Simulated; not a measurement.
# Electrostatic potential of 1T-CdI₂ under bismuthene

1T-CdI₂ under bismuthene between vacuum on both sides (r²SCAN-D4, 12 × 12 k-points in the plane). The curve is the electrostatic potential energy of an electron, averaged over planes parallel to the surface; zero is the valence edge.

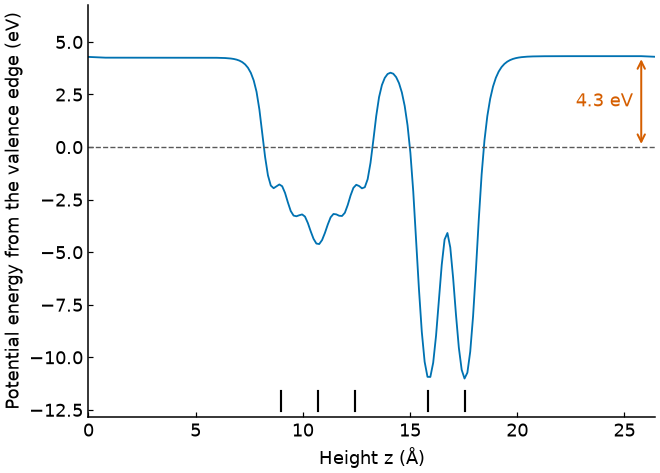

Away from the layers the potential is flat, and its height above the valence edge is the ionisation energy: 4.3 eV on the upper face and 4.2 eV on the lower one. The ticks at the foot mark the five atomic layers, 8.6 Å from the first to the last. Near the atoms the curve depends on how their cores are smoothed; only its flat parts count here. Both sheets share one cell in the plane, so at least one of them is strained.

Values given without a source come from calculations.

Cost of the run (SCF, bands and DOS, r2SCAN-D4, CdBi2I2, 5 atoms, k-mesh 12×12×1, cutoff 500 eV): 39 s of wall time on 4 threads of Intel Xeon Platinum 8488C (Sapphire Rapids), shared host.
